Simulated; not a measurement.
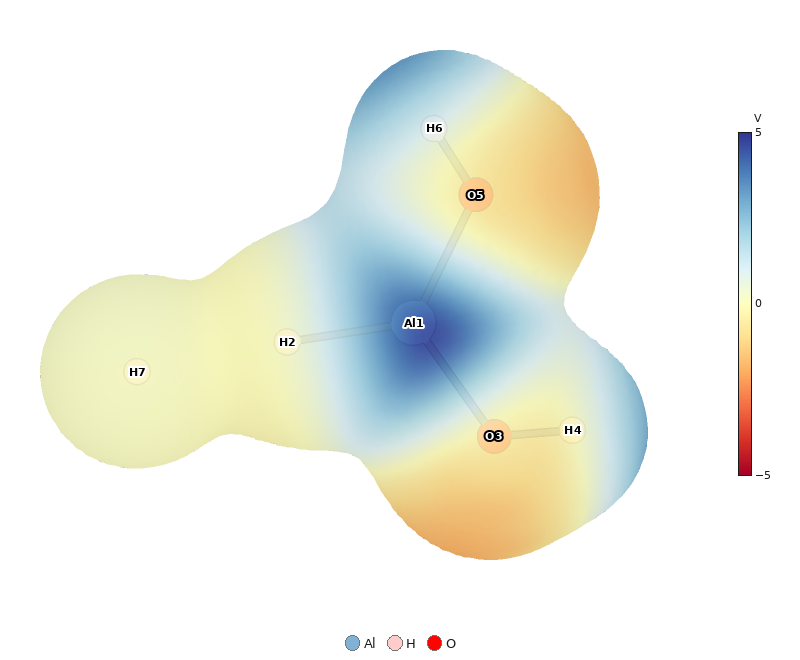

Figure. AlH3O2···H (doublet). The molecular electrostatic potential painted on the density surface at 0.004 e/bohr³, seen at a tilt; red is negative and blue positive.

Computed with UKS B3LYP/cc-pVDZ.

The calculation's input:

```
crystal:
  periodic: [false, false, false]
  atoms:
    - { symbol: Al, position_ang: [0.0, 0.0, 0.0] }
    - { symbol: H, position_ang: [0.0, 0.0, 1.81] }
    - { symbol: O, position_ang: [1.5415, 0.0, -0.89] }
    - { symbol: H, position_ang: [1.8414, -0.9519, -1.0449] }
    - { symbol: O, position_ang: [-1.5415, 0.0, -0.89] }
    - { symbol: H, position_ang: [-2.0512, -0.8467, -0.6815] }
    - { symbol: H, position_ang: [0.0, 0.0, 2.77] }
magnetization:
  spin_polarized: true
  initial_magnetization: 1
basis:
  gaussian: { orbitals: cc-pVDZ }
hamiltonian:
  xc: b3lyp
relax:
  f_tol: 0.15
  max_steps: 25
  restrain:
    - { distance: [1, 6], at: 1.86, k: 30.0 }
    - { distance: [0, 1], at: 1.56, k: 30.0 }
output:
  orbitals: {}
```

Command:

```sh
dft run input.yaml --threads 2 --pin off --max-ram 3072MiB --backend cpu --events-out ev --progress --plain --runs-dir out
```

The fields are those of the relaxed geometry.

Describe the electrostatic potential map.

The most negative region (about −1.9 V) lies over O3, the most positive (about +4.5 V) over Al1. O3 is a likely acceptor of a hydrogen bond.

The B3LYP/cc-pVDZ relaxation behind this (7 atoms in its input) took 13 s of wall time on 2 threads of Intel Xeon Platinum 8488C (Sapphire Rapids), with a peak memory of 0.18 GiB. The host was shared with other jobs. The program was a development build.
